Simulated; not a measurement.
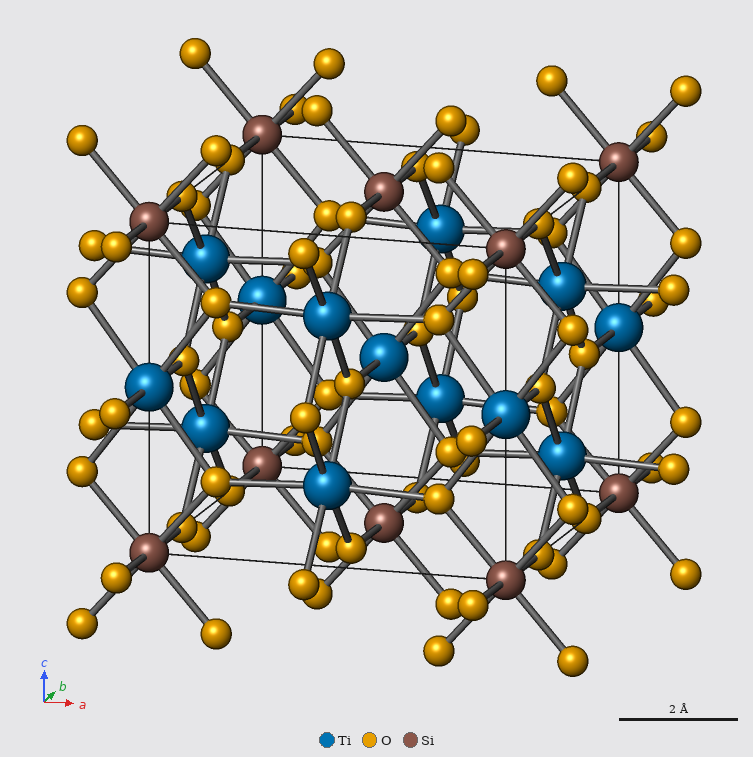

Shown here is a ball-and-stick view of the crystal, taken slightly off an axis. The lines enclose the conventional unit cell; boundary atoms appear with their images. A few atoms beyond the faces are included.

Ti₃SiO₈, space group Cmmm (No. 65), a = 6.341 Å, b = 6.357 Å, c = 5.787 Å, α = 90.00°, β = 90.00°, γ = 90.00°. It goes back to a structure type filled with these elements by a generator (whether the compound takes this form wasn't checked). Earlier steps of the study, as a rule a relaxation of our own, may have changed the cell and positions, so they can lie some per cent off the listed ones. A calculation with the program used it as input.

This one geometry was computed with an electronic-structure code (DFT, plane waves, PAW) at four levels of theory: r2SCAN, HSE06, PBE and PBE0. It was relaxed beforehand with r2SCAN.

**Which level gives the highest pressure at this volume, and what does that say about its equilibrium volume?**

Highest: PBE (6.1 GPa), which points to the largest equilibrium volume. Lowest, with the smallest volume: HSE06 (-2.7 GPa) and PBE0 (-2.8 GPa). Levels within 0.5 GPa of each other can't be told apart.

**How does the band gap change with the level of theory?**

PBE: a gap of 1.61 eV, direct; r2SCAN: a gap of 1.97 eV, indirect, though the smallest direct gap is only 3 meV larger; HSE06: a gap of 3.15 eV, direct; PBE0: a gap of 3.92 eV, direct.

**Collect the results in a table.**

| level | cutoff (eV) | k-mesh of the run's cell | gap (eV) | pressure (GPa) |
| --- | --- | --- | --- | --- |
| r2SCAN | 500 | 6×6×4 | 1.97 | 0.0 |
| HSE06 | 420 | 4×4×4 | 3.15 | -2.7 |
| PBE | 420 | 6×6×4 | 1.61 | 6.1 |
| PBE0 | 420 | 4×4×4 | 3.92 | -2.8 |

Gaps are taken on the k-mesh, the band path or extra points of each run.

Wall-clock times with 12 atoms in the input: PBE band structure, 20 s; r2SCAN single point, 21 s; PBE0 single point, 55 s; HSE06 single point, 99 s. They ran on one NVIDIA H100 GPU, with 2 threads of AMD EPYC 7R13 (Zen 3). Each time covers all that its run computed. The hosts were shared, and the program was a development build.
